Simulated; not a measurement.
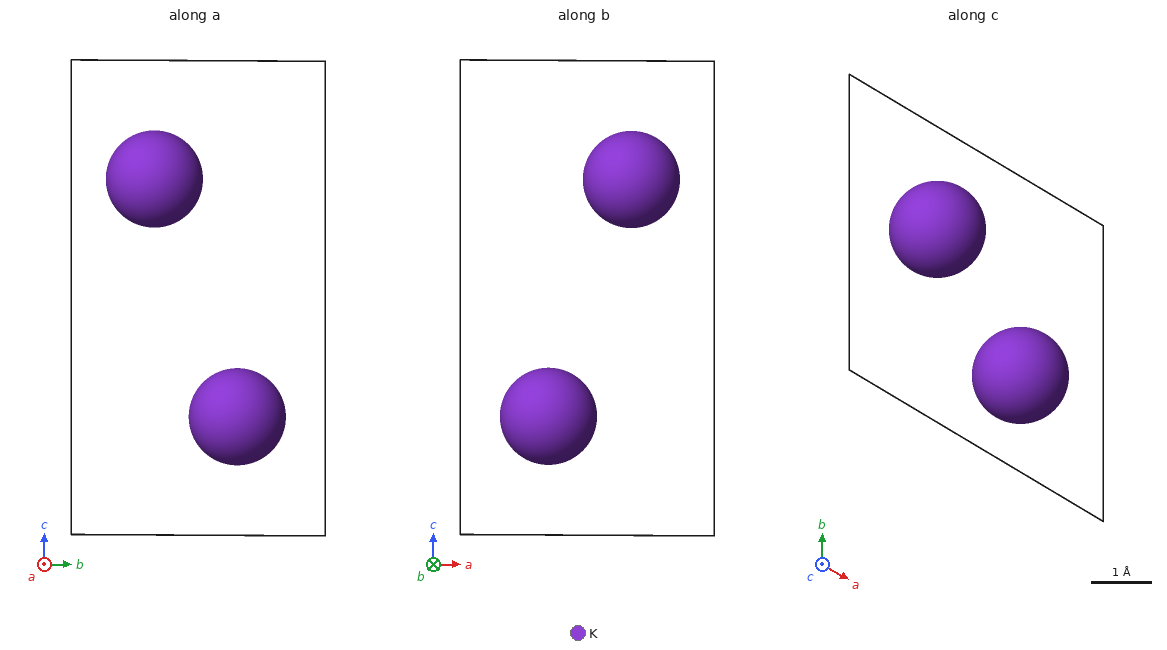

Spheres-only representation of a periodic structure, projected along the a axis, along the b axis and along the c axis. The unit cell is outlined; an atom on or near a face, edge or corner is repeated at each equivalent position.

Lattice parameters: a = 4.959 Å, b = 4.959 Å, c = 7.959 Å, α = 90.18°, β = 90.18°, γ = 120.82°. Put a along x and b in the xy plane.

**Set out the cell and atoms as a POSCAR file, with free fractional coordinates to two decimals.**

```
K
1.0
     4.959    0.000    0.000
    -2.541    4.258    0.000
    -0.025   -0.045    7.959
K
2
Direct
  0.35 0.65 0.25
  0.67 0.33 0.75
```

The cell started as a structure type filled with this element by a generator (whether the element takes this form wasn't checked). Earlier steps of the study may have refined or changed the cell and positions. It went into a calculation with the program.

Run time: the RPBE equation of state behind this (2 atoms in its input) took 14 s of wall time on 2 threads (processor not recorded). The program was a development build.
